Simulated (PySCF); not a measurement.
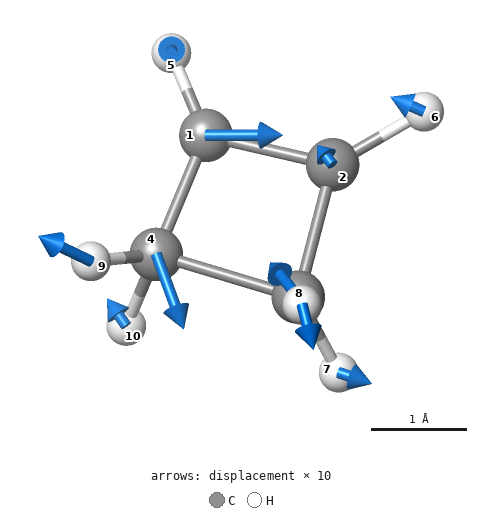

A relaxation of C₄H₆. The starting structure is drawn; blue arrows show the displacements, 10 times their true length. The two geometries are superimposed by the best rigid fit.

The picture is a ball-and-stick view, seen at a tilt.

The start comes from MMFF94s. Its atoms were then displaced at random by about 0.03 Å.

Theory: PBE0-D3(BJ)/def2-SVP geometry optimisation, gas phase in PySCF. 

Describe the change and its energy.

Answer. A C atom moves most after the best rigid fit: 0.088 Å. Largest moves by element: C 0.088 Å, H 0.070 Å. Some distances before and after: C–C 1.665 → 1.558 Å, C–C 1.447 → 1.342 Å, C–C 1.419 → 1.510 Å, C–H 1.022 → 1.103 Å. Among the angles between lasting bonds that change: H–C–H 117.6° → 108.2°, C–C–H 108.3° → 114.9°, C–C–H 121.5° → 115.8°. The energy falls by 94.1 kJ/mol in 9 geometry steps. The run took 20 s on 1 thread of Arm Neoverse V1 (shared host).
